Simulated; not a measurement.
# Sn on Ta(110), longbridge start, 2x2 cell: work function, bands and core levels, part 2 of 4

Wanted: core-level shifts and unfolded surface bands for Sn on Ta(110), longbridge start, 2x2 cell. Spin–orbit coupling is left out of the bands throughout.

DFT, PBE, plane-wave PAW, default files, scalar-relativistic.

So far, work function, upper face (eV): step 2 (the clean face) 4.79.

**3. Relaxation**

System of this step: Ta16Sn. The cell holds 17 atoms: 1 Sn and 16 Ta. Cell: a = 6.620 Å, b = 5.733 Å, c = 23.622 Å, α = 90.0°, β = 90.0°, γ = 54.7°. It derives from Ta. How the cell was made: adsorbate; added: Sn; site: longbridge; coverage 0.25 monolayer; cell: 2x2; on one face. Regions: ad, 1 atom (1 Sn); L1, 4 atoms (4 Ta); L2, 4 atoms (4 Ta); L3, 4 atoms (4 Ta); rest, 4 atoms (4 Ta). Vacuum lies along c.

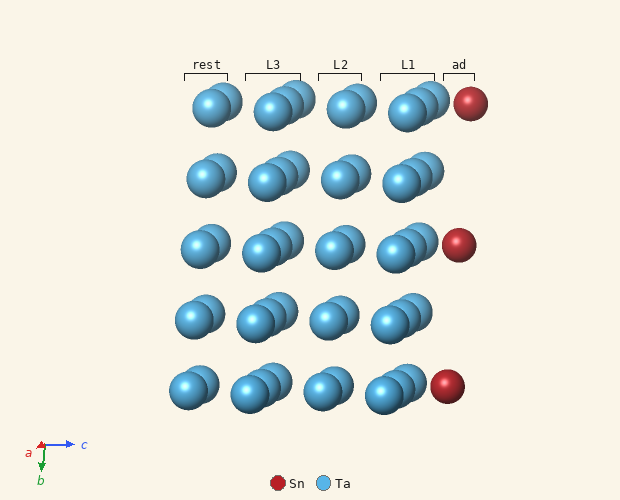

The cell of this step (tin red, tantalum blue). 1×2×1 cells are drawn. Some periodic images of atoms are drawn too.

Levels and vacuum steps follow bond lengths, so the atoms are relaxed first. 8 atoms are held to stand for the bulk. A dipole correction cancels the field between unlike faces.

input.yaml

```yaml
crystal:
  lattice:
    - [6.62, 0.0, 0.0]
    - [3.31, 4.6810468915, 0.0]
    - [0.0, 0.0, 23.6215703372]
  atoms:
    - { symbol: Sn, position: [0.252441514, 0.0, 0.68249359] }
    - { symbol: Ta, position: [0.0, 0.0, 0.614758889] }
    - { symbol: Ta, position: [0.5, 0.0, 0.614758889] }
    - { symbol: Ta, position: [0.0, 0.5, 0.614758889] }
    - { symbol: Ta, position: [0.5, 0.5, 0.614758889] }
    - { symbol: Ta, position: [0.75, 0.5, 0.515674729] }
    - { symbol: Ta, position: [0.25, 0.5, 0.515674729] }
    - { symbol: Ta, position: [0.75, 0.0, 0.515674729] }
    - { symbol: Ta, position: [0.25, 0.0, 0.515674729] }
    - { symbol: Ta, position: [0.0, 0.0, 0.41659057] }
    - { symbol: Ta, position: [0.5, 0.0, 0.41659057] }
    - { symbol: Ta, position: [0.0, 0.5, 0.41659057] }
    - { symbol: Ta, position: [0.5, 0.5, 0.41659057] }
    - { symbol: Ta, position: [0.75, 0.5, 0.31750641] }
    - { symbol: Ta, position: [0.25, 0.5, 0.31750641] }
    - { symbol: Ta, position: [0.75, 0.0, 0.31750641] }
    - { symbol: Ta, position: [0.25, 0.0, 0.31750641] }
kpoints:
  mp_grid: { grid: [6, 6, 1] }
scf:
  occupations: { method: fermi_dirac, width: 0.05 }
  n_extra_bands: 14
hamiltonian:
  xc: pbe
  pseudopotentials: { kind: paw }
output:
  forces: true
  write_potential: true
  volumetric_format: []
efield:
  axis: 3
  dipole_correction: true
relax:
  f_tol: 0.03
  max_steps: 45
  constraints: [{ sites: [9, 10, 11, 12, 13, 14, 15, 16] }]
```

Started as:

```sh
$ dft run input.yaml --threads 8 --pin off --max-ram 20480MiB --backend cpu --events-out ev --progress --plain --runs-dir out
```

Numbers of over 12 decimals in the logs are rounded to 6 here.

The program printed:

```text
[...]
Crystal: 17 atoms, lattice volume = 731.998 Å³
Basis set: ecut = 420 eV, 14331 PW (Γ), exchange–correlation on 90×80×320 points (8 copies of the dense FFT grid, shifted against one another)
Bands: 125, of which v1, the nominal top of the filled ones, is band 111 counted from 1 (110 counted from 0)
Symmetry: 2 space group operations
[...]
k-points: 13 of 36 (time reversal used)
[...]
SCF iter   1: F=—  HF=-164928.742068 eV  |F-HF|=—  |Δ(HF+E_count)|=         —  Δρ=6.36e-3  dr2=6.68e0  ethr=1.77e-3  p=0.002 e·Å  D=4.79e-4 V/Å  ΔV_dip=-0.01 eV  dr2_dipole=1.15e0  V_vac-E_F(+/−)=4.93/4.94 eV  ⟨swp⟩=9.8  Hψ=7887  notcnv=0  defer=2
[...]
SCF iter   7: F=-164928.564716 eV  HF=-164928.564717 eV  |F-HF|=2.06e-7  |Δ(HF+E_count)|=   2.40e-6  Δρ=6.00e-6  dr2=8.07e-7  ethr=1.01e-8  p=0.031 e·Å  D=7.59e-3 V/Å  ΔV_dip=-0.18 eV  dr2_dipole=1.35e-7  V_vac-E_F(+/−)=4.61/4.78 eV  ⟨swp⟩=14.0  Hψ=15922  notcnv=0
SCF 1 converged in 7 iterations: F = -164928.564716 eV  dr2 = 8.07e-7
[...]
relax step   1: F+E_penalty+E_count = -164928.56471630 eV  Δ(F+E_penalty+E_count) = +0.000e0 eV  max|allowed force component| = 1.159e1 eV/Å  Δτ_max = 0.0000 Å  (7 SCF iters, dr2 threshold 2.25e-5 eV, accepted)
[...]
SCF iter   6: F=-164931.215814 eV  HF=-164931.215819 eV  |F-HF|=5.21e-6  |Δ(HF+E_count)|=   1.47e-5  Δρ=3.27e-5  dr2=1.33e-5  ethr=4.50e-8  p=0.030 e·Å  D=7.46e-3 V/Å  ΔV_dip=-0.18 eV  dr2_dipole=2.41e-7  V_vac-E_F(+/−)=4.61/4.79 eV  ⟨swp⟩=13.5  Hψ=17651  notcnv=0
SCF 2 converged in 6 iterations: F = -164931.215814 eV  dr2 = 1.33e-5
relax step   2: F+E_penalty+E_count = -164931.21581361 eV  Δ(F+E_penalty+E_count) = -2.651e0 eV  max|allowed force component| = 3.486e0 eV/Å  Δτ_max = 0.1909 Å  (6 SCF iters, dr2 threshold 1.00e-4 eV, accepted)
[...]
SCF iter   6: F=-164931.769205 eV  HF=-164931.769216 eV  |F-HF|=1.13e-5  |Δ(HF+E_count)|=   6.72e-6  Δρ=3.42e-5  dr2=1.89e-5  ethr=4.50e-8  p=0.020 e·Å  D=5.04e-3 V/Å  ΔV_dip=-0.12 eV  dr2_dipole=9.18e-7  V_vac-E_F(+/−)=4.67/4.79 eV  ⟨swp⟩=13.5  Hψ=18419  notcnv=0
SCF 3 converged in 6 iterations: F = -164931.769205 eV  dr2 = 1.89e-5
[...]
relax step   3: F+E_penalty+E_count = -164931.76920482 eV  Δ(F+E_penalty+E_count) = -5.534e-1 eV  max|allowed force component| = 1.044e0 eV/Å  Δτ_max = 0.1946 Å  (6 SCF iters, dr2 threshold 1.00e-4 eV, accepted)
[...]
relax step   4: F+E_penalty+E_count = -164931.87026442 eV  Δ(F+E_penalty+E_count) = -1.011e-1 eV  max|allowed force component| = 3.668e-1 eV/Å  Δτ_max = 0.2000 Å  (5 SCF iters, dr2 threshold 9.77e-5 eV, accepted)
[...]
relax step   5: F+E_penalty+E_count = -164931.89524333 eV  Δ(F+E_penalty+E_count) = -2.498e-2 eV  max|allowed force component| = 4.962e-2 eV/Å  Δτ_max = 0.0446 Å  (6 SCF iters, dr2 threshold 1.21e-5 eV, accepted)
SCF iter   1: F=—  HF=-164931.896658 eV  |F-HF|=—  |Δ(HF+E_count)|=         —  Δρ=3.23e-4  dr2=1.81e-3  ethr=5.80e-5  p=0.016 e·Å  D=4.04e-3 V/Å  ΔV_dip=-0.10 eV  dr2_dipole=8.28e-5  V_vac-E_F(+/−)=4.70/4.80 eV  ⟨swp⟩=2.4  Hψ=2412  notcnv=0  defer=10
[...]
SCF iter   6: F=-164931.896111 eV  HF=-164931.896111 eV  |F-HF|=2.44e-8  |Δ(HF+E_count)|=   3.89e-8  Δρ=1.43e-6  dr2=4.27e-8  ethr=4.50e-11  p=0.016 e·Å  D=3.97e-3 V/Å  ΔV_dip=-0.09 eV  dr2_dipole=9.99e-11  V_vac-E_F(+/−)=4.70/4.80 eV  ⟨swp⟩=12.7  Hψ=13939  notcnv=0
SCF 6 converged in 6 iterations: F = -164931.896111 eV  dr2 = 4.27e-8
relax step   6: F+E_penalty+E_count = -164931.89611051 eV  Δ(F+E_penalty+E_count) = -8.672e-4 eV  max|allowed force component| = 1.421e-2 eV/Å  Δτ_max = 0.0081 Å  (6 SCF iters, accepted)
NSCF: frozen V_eff on 13 k-points
[...]
SCF converged after 6 iterations
Free energy (F): -164931.896111 eV
[...]
Internal energy: -164931.700535 eV  (E = F + TS)
E sigma→0 (E₀):  -164931.798323 eV
Entropy (-TS):   -0.195576 eV (-11.504 meV/atom)
Fermi energy:    5.189337 eV
Dipole field:    D = 0.003965 V/Å  (p = 0.016041 e·Å, saw-weighted, corrected)
Work function:   Φ+ = 4.7022 eV   Φ− = 4.7958 eV
[...]
--- Forces (eV/Å), atoms counted from 1 ---
  atom   1  Sn     0.00012409     0.00000000     0.00165061
  atom   2  Ta    -0.01411915     0.00000000     0.00033858
  atom   3  Ta     0.01420872     0.00000000     0.00026285
  atom   4  Ta    -0.00003711     0.00306365     0.00243424
  atom   5  Ta    -0.00003711    -0.00306365     0.00243424
  atom   6  Ta     0.00012730     0.00045984    -0.00594677
  atom   7  Ta     0.00012730    -0.00045984    -0.00594677
  atom   8  Ta     0.00010487     0.00000000    -0.00392354
  atom   9  Ta    -0.00001553     0.00000000     0.00194829
  atom  10  Ta    -0.00872829     0.00000000    -0.45303869
  atom  11  Ta     0.00845853     0.00000000    -0.45319982
  atom  12  Ta    -0.00013749    -0.02185318    -0.42608303
  atom  13  Ta    -0.00013749     0.02185318    -0.42608303
  atom  14  Ta     0.00001808    -0.00002421     0.46039271
  atom  15  Ta     0.00001808     0.00002421     0.46039271
  atom  16  Ta     0.00000366     0.00000000     0.44386988
  atom  17  Ta     0.00002809     0.00000000     0.40046020
  max |Σ_I F_I| component: 3.73e-5 eV/Å
--- Band table (eV; the first three rows and the last of 13) ---
  k-point 0: bands = [... 107 lower, 5.3117, 5.5618, 5.5961, 5.6130, 5.7724, 5.8759, 5.9022, 6.2729, ... 10 higher]
  k-point 1: bands = [... 107 lower, 5.2340, 5.3364, 5.4337, 5.4820, 5.6708, 5.7819, 5.8782, 5.9374, ... 10 higher]
  k-point 2: bands = [... 107 lower, 5.0404, 5.2015, 5.2357, 5.3897, 5.4200, 5.4709, 5.5146, 5.5862, ... 10 higher]
  k-point 12: bands = [... 107 lower, 4.6182, 4.6783, 4.7754, 4.8169, 4.8763, 4.9402, 5.0562, 5.2061, ... 10 higher]
--- Relaxed structure (6 steps of the walk, 6 accepted, 0 SCFs on fresh bases) ---
  F+E_penalty+E_count = -164931.89611051 eV   max|allowed force component| = 1.421e-2 eV/Å
  atoms:
    - { symbol: Sn, position: [0.249976, 0.0, 0.708233] }
    - { symbol: Ta, position: [-0.013543, 0.0, 0.611141] }
    - { symbol: Ta, position: [0.513521, 0.0, 0.611144] }
    - { symbol: Ta, position: [0.011442, 0.477098, 0.613671] }
    - { symbol: Ta, position: [0.488540, 0.522902, 0.613671] }
    - { symbol: Ta, position: [0.749998, 0.499991, 0.515803] }
    - { symbol: Ta, position: [0.249989, 0.500009, 0.515803] }
    - { symbol: Ta, position: [0.749990, 0.0, 0.514382] }
    - { symbol: Ta, position: [0.249998, 0.0, 0.516471] }
    - { symbol: Ta, position: [0.0, 0.0, 0.41659057] }
    - { symbol: Ta, position: [0.5, 0.0, 0.41659057] }
    - { symbol: Ta, position: [0.0, 0.5, 0.41659057] }
    - { symbol: Ta, position: [0.500000, 0.5, 0.41659057] }
    - { symbol: Ta, position: [0.75, 0.5, 0.31750641] }
    - { symbol: Ta, position: [0.25, 0.5, 0.31750641] }
    - { symbol: Ta, position: [0.750000, 0.0, 0.31750641] }
    - { symbol: Ta, position: [0.25, 0.0, 0.31750641] }
```

It took 2 min on 8 threads of Arm Neoverse V1, shared host; peak memory 3.6 GiB; 16 min of CPU time.

Relaxation path:

| step | energy less that of the first step (eV) | largest force component (eV/Å) |
| --- | --- | --- |
| 1 | 0.0000 | 11.5913 |
| 2 | -2.6511 | 3.4859 |
| 3 | -3.2045 | 1.0438 |
| 4 | -3.3055 | 0.3668 |
| 5 | -3.3305 | 0.0496 |
| 6 | -3.3314 | 0.0142 |

The run keeps the 2 symmetry operations that it works with, so distortions that break them were not tested.

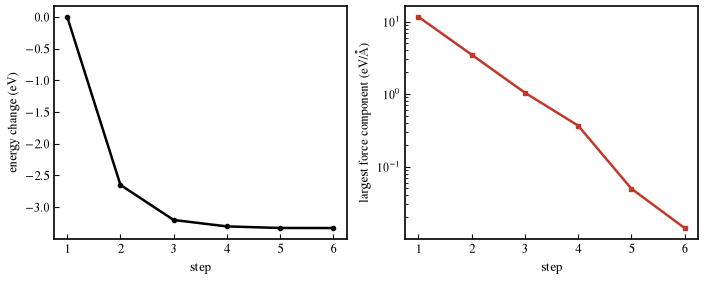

Energy and largest force along the relaxation.

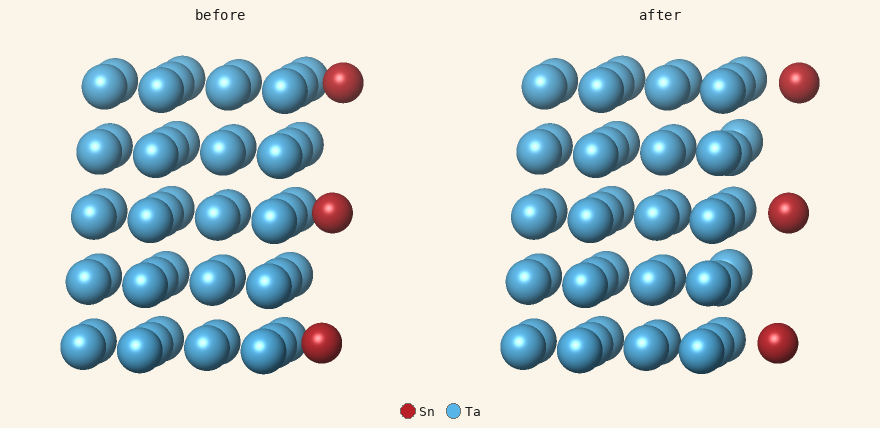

The structure before and after the relaxation, drawn at the same scale.

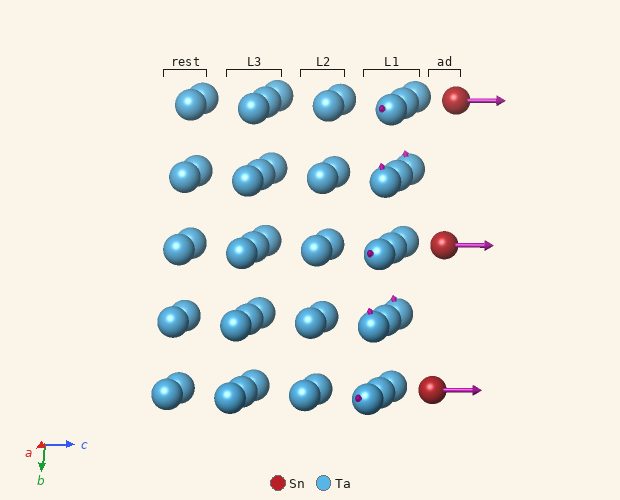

Displacements in the relaxation, exaggerated; the longest in the cell stands for 0.61 Å. 1×2×1 cells are drawn. Some periodic images of atoms are drawn too.

The atoms that moved most (Å):

| atom | dx | dy | dz | length |
| --- | --- | --- | --- | --- |
| Sn1 | -0.016 | 0.000 | 0.608 | 0.608 |
| Ta2 | -0.090 | 0.000 | -0.085 | 0.124 |
| Ta3 | 0.090 | 0.000 | -0.085 | 0.124 |
| Ta4 | 0.000 | -0.107 | -0.026 | 0.110 |
| Ta5 | 0.000 | 0.107 | -0.026 | 0.110 |
| Ta8 | 0.000 | 0.000 | -0.031 | 0.031 |
| Ta9 | 0.000 | 0.000 | 0.019 | 0.019 |

The relaxed structure:

```cif
data_structure
_symmetry_space_group_name_H-M 'P 1'
_symmetry_Int_Tables_number 1
_cell_length_a 6.6200
_cell_length_b 5.7331
_cell_length_c 23.6216
_cell_angle_alpha 90.000
_cell_angle_beta 90.000
_cell_angle_gamma 54.736
_cell_volume 732.00
loop_
_atom_site_label
_atom_site_type_symbol
_atom_site_fract_x
_atom_site_fract_y
_atom_site_fract_z
_atom_site_occupancy
Sn1 Sn 0.24998 0.00000 0.70823 1
Ta2 Ta 0.98646 0.00000 0.61114 1
Ta3 Ta 0.51352 0.00000 0.61114 1
Ta4 Ta 0.01144 0.47710 0.61367 1
Ta5 Ta 0.48854 0.52290 0.61367 1
Ta6 Ta 0.75000 0.49999 0.51580 1
Ta7 Ta 0.24999 0.50001 0.51580 1
Ta8 Ta 0.74999 0.00000 0.51438 1
Ta9 Ta 0.25000 0.00000 0.51647 1
Ta10 Ta 0.00000 0.00000 0.41659 1
Ta11 Ta 0.50000 0.00000 0.41659 1
Ta12 Ta 0.00000 0.50000 0.41659 1
Ta13 Ta 0.50000 0.50000 0.41659 1
Ta14 Ta 0.75000 0.50000 0.31751 1
Ta15 Ta 0.25000 0.50000 0.31751 1
Ta16 Ta 0.75000 0.00000 0.31751 1
Ta17 Ta 0.25000 0.00000 0.31751 1
```

Numbers from this step:

```
free energy               : -164931.8961 eV
energy at zero smearing   : -164931.7983 eV
smearing term TS          : 0.1956 eV
Fermi energy              : 5.189 eV
symmetry operations       : 2
work function, upper face : 4.702 eV
work function, lower face : 4.796 eV
```

The relaxation ends 196 meV an atom lower, with a largest force component of 0.014 eV/Å on the free atoms. For the work function, upper face, step 2 gave 4.79 eV; this run, with 17 atoms, gives 4.70 eV.

[end of part 2 of 4]

[Logs are printed without paths, hosts, clocks, repeated set-up lines and the standing remarks that a program may print on its own settings, such as how far it seeks lower states.]

[Hosts, paths, dates, database ids (printed as entryN), source tags and the programs' standing remarks are cut or masked in the printed files.]

[Maps of the electrostatic potential energy from the program leave out the sawtooth potential of an applied field or a dipole correction, so their vacuum need not be flat; work functions include it.]
